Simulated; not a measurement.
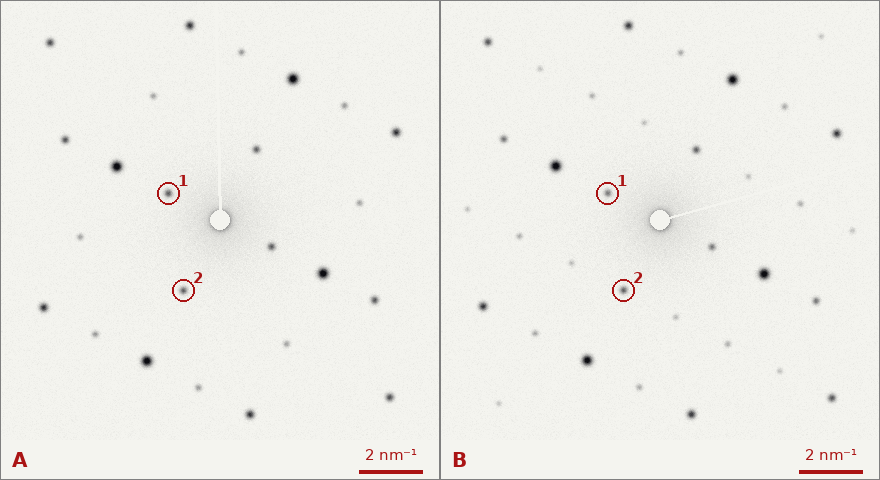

Kinematic electron diffraction patterns (120 kV, B = 0.5 Å², same scale) along [110] of the run's own cell, for the start and the end of one relaxation of TaAs3 with the program, DFT PBE, scalar-relativistic, plane waves, PAW. k mesh 6×6×6. The start is a generated model structure, and the relaxation ends in the nearest stationary point of its symmetry, not necessarily the ground state. Spot 1 is 0 0 -1 and spot 2 is -1 1 0 in both.

Start structure:

```
CELL_PARAMETERS angstrom
3.93030 2.26916 2.81019
-3.93030 2.26916 2.81019
0.00000 -4.53832 2.81019
ATOMIC_POSITIONS crystal
Ta 0.16874 0.16874 0.16874
Ta 0.83126 0.83126 0.83126
As 0.76390 0.32707 0.76390
As 0.76390 0.76390 0.32707
As 0.32707 0.76390 0.76390
As 0.23610 0.67293 0.23610
As 0.67293 0.23610 0.23610
As 0.23610 0.23610 0.67293
```

Which pattern belongs to the start structure, and which to the relaxed one?

Answer. B is the start: its cell gives d(1) = 5.296 Å, d(2) = 3.930 Å and an angle of 90.0°. A is the relaxed structure, with d(1) = 5.348 Å (+1.0 %), d(2) = 3.911 Å (-0.5 %) and 90.0°.

Name reflections whose intensity changes strongly on relaxation.

Answer. 0 0 3 goes from 6.3 to 13 % of the strongest spot; 0 0 1 goes from 5.3 to 11 % of the strongest spot.

Summarise the relaxation behind the change.

Answer. The volume changed by +2.3 % to 19.23 Å³ an atom; with the mean shift removed, the atoms moved by up to 0.09 Å relative to the cell; the space group stayed R-3m (No. 166); the free energy fell by 12 meV an atom. Relaxed cell: a = 5.369 Å, b = 5.369 Å, c = 5.369 Å, α = 93.52°, β = 93.52°, γ = 93.52°.

The PBE cell relaxation behind this (8 atoms in its input) took 3 min on one thread of Arm Neoverse V2, with a peak memory of 0.57 GiB. The command was `dft run input.yaml --threads 1 --pin off --max-ram 2560MiB --backend cpu --events-out ev --progress --plain --runs-dir out`. The host was shared with other jobs. The program was a development build.
